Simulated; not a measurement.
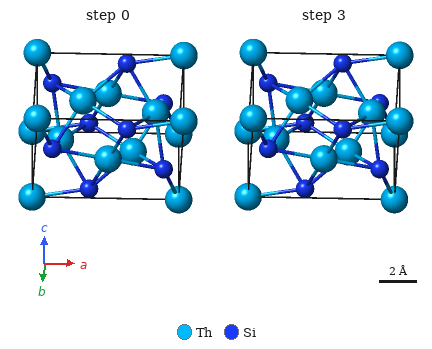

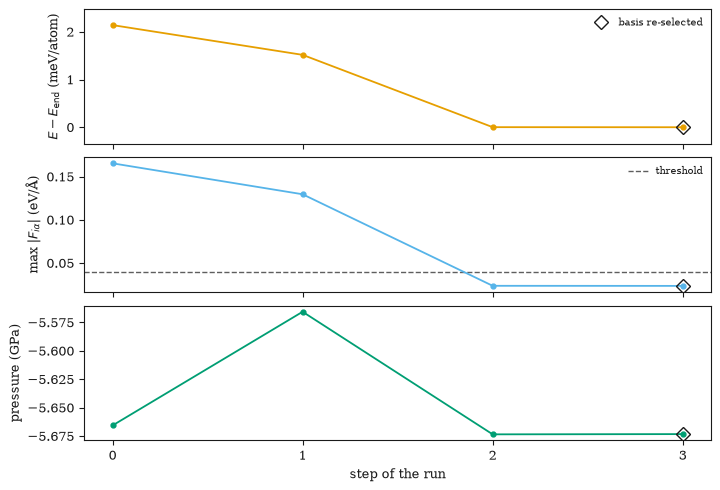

First and last geometry of a relaxation of a crystal of Th3Si2 (built on the U3Si2 type) (coarse preliminary run), with the history of the run. The picture is a ball-and-stick view of the cell of the calculation, seen from a free direction.

Level of theory: DFT PBE, scalar-relativistic, plane waves, PAW.

The input:
```yaml
crystal:
  lattice:
    - [8.0383605508, 0.0, 0.0]
    - [0.0, 8.0383605508, 0.0]
    - [0.0, 0.0, 4.2622025165]
  atoms:
    - { symbol: Th, position: [0.0, 0.0, 0.0] }
    - { symbol: Th, position: [0.5, 0.5, 0.0] }
    - { symbol: Th, position: [0.1821, 0.6821, 0.5] }
    - { symbol: Th, position: [0.6821, 0.8179, 0.5] }
    - { symbol: Th, position: [0.3179, 0.1821, 0.5] }
    - { symbol: Th, position: [0.8179, 0.3179, 0.5] }
    - { symbol: Si, position: [0.3841, 0.8841, 0.0] }
    - { symbol: Si, position: [0.8841, 0.6159, 0.0] }
    - { symbol: Si, position: [0.1159, 0.3841, 0.0] }
    - { symbol: Si, position: [0.6159, 0.1159, 0.0] }
basis:
  ecutwfc: 420
  ecutrho_ratio: 4
kpoints:
  mp_grid: { grid: [4, 4, 4] }
hamiltonian:
  xc: pbe
scf:
  occupations: { method: gaussian, width: 0.05 }
output:
  forces: true
  stress: true
  eigenvalues: true
relax:
  f_tol: 0.04
  max_steps: 40
  cell: { stress_tol: 0.4, fix: [volume] }
```

Run as
```bash
dft run input.yaml --threads 4 --pin off --max-ram 6144MiB --backend cpu --events-out ev --progress --plain --runs-dir out
```

### Did the run converge, and what did it change?

It converged. The largest moves relative to the cell, 0.038 Å, are those of Th3, Th4, Th5 and Th6. Th4 goes along [−1 1 0]. By element the largest moves are Th 0.038 Å, Si 0.007 Å. The drawn cell changes at constant volume: a = b 8.038 → 8.028 Å (−0.1 %), c 4.262 → 4.274 Å (+0.3 %). Among the contacts that change: Th3–Si7 3.133 → 3.167 Å, Th3–Si8 3.250 → 3.225 Å. The space group stays P4/mbm (No. 127). The energy falls by 2.1 meV per atom in 2 accepted moves (3 points after the start). Largest force component: 0.17 eV/Å at the start, 0.024 eV/Å at the end. The pressure goes from −5.67 to −5.67 GPa. The SCF was repeated once at an unchanged geometry on a basis and grid sized afresh for the cell, which shifted the energy by less than 0.05 meV per atom at most. The run took about 100 core-seconds on a shared host.
